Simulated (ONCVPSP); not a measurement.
Input of ONCVPSP 4.0.1:

```
# ATOM AND REFERENCE CONFIGURATION
# atsym  z   nc   nv     iexc    psfile
  No 102.00   14    3        4      upf
#
#   n    l    f
    1    0    2.00
    2    0    2.00
    2    1    6.00
    3    0    2.00
    3    1    6.00
    3    2   10.00
    4    0    2.00
    4    1    6.00
    4    2   10.00
    4    3   14.00
    5    0    2.00
    5    1    6.00
    5    2   10.00
    6    0    2.00
    5    3   14.00
    6    1    6.00
    7    0    2.00
#
# PSEUDOPOTENTIAL AND OPTIMIZATION
# lmax
    3
#
#   l,   rc,      ep,       ncon, nbas, qcut
    0    2.60    0.00    5    9    2.80
    1    2.40    0.00    4    8    5.80
    2    1.95    0.14    3    7    4.40
    3    1.25    0.00    4    8   12.40
#
# LOCAL POTENTIAL
# lloc, lpopt,  rc(5),   dvloc0
    3    5    1.25    0.00
#
# VANDERBILT-KLEINMAN-BYLANDER PROJECTORs
# l, nproj, debl
    0    1    1.90
    1    2    2.30
    2    2    1.60
    3    0    0.80
#
# MODEL CORE CHARGE
# icmod, fcfact, rcfact
    3    3.75    1.20
#
# LOG DERIVATIVE ANALYSIS
# epsh1, epsh2, depsh
   -2.00    5.00    0.02
#
# OUTPUT GRID
# rlmax, drl
    6.00    0.01
#
# TEST CONFIGURATIONS
# ncnf
    4
# nvcnf
#   n    l    f
    3
    5    3   14.00
    6    1    6.00
    7    0    1.00
#
    3
    5    3   14.00
    6    1    6.00
    7    0    0.00
#
    3
    5    3   13.00
    6    1    6.00
    7    0    0.00
#
    4
    5    3   14.00
    6    1    6.00
    7    0    0.00
    7    1    2.00
#
```

Run as:
```bash
oncvpsp.x < No.dat > No.out
```

Functional and relativity: PBE, scalar-relativistic.

In the d channel the program set the typed energies aside and used 0.050, 1.650 Ha.

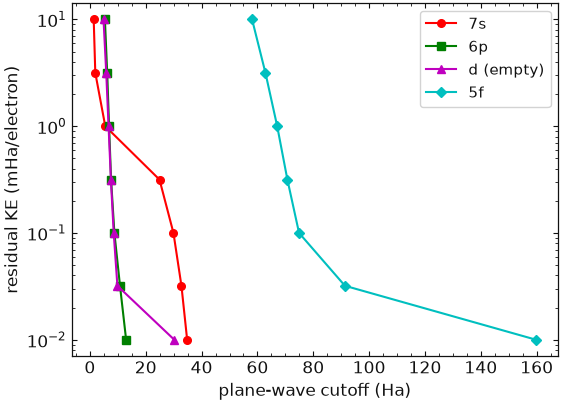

Residual kinetic energy of the pseudo-waves (the first of each channel, and further valence shells) beyond the plane-wave cutoff, as the generator prints it.

Question: Read the cutoffs for an error of 1 mHa per electron.

Answer: 5f: 67 Ha; 6p: 6.9 Ha; d (empty): 6.7 Ha; 7s: 5.5 Ha.

Question: Which wave is the hardest at 1 mHa per electron, and which settings govern it?

Answer: 5f, with rc = 1.25 bohr and qcut = 12.4 1/bohr. The optimisation minimises, but can't always remove, the kinetic energy above qcut²/2 = 76.9 Ha, and a larger rc would as a rule soften the wave at some cost in transferability.

Question: Which cutoffs does the potential need for its occupied states?

Answer: 67 Ha for 1 mHa and 75 Ha for 0.1 mHa per electron. The first is set by 5f.

The potential isn't sound: its ghost test gives GHOST(-) flagged for s at -553.8 eV, s at -140.3 eV, p at -52.9 eV; GHOST(+) flagged for d at 73.0 eV.

Timing: the ONCVPSP run behind this took 4.1 s of wall time on one thread (processor not recorded).
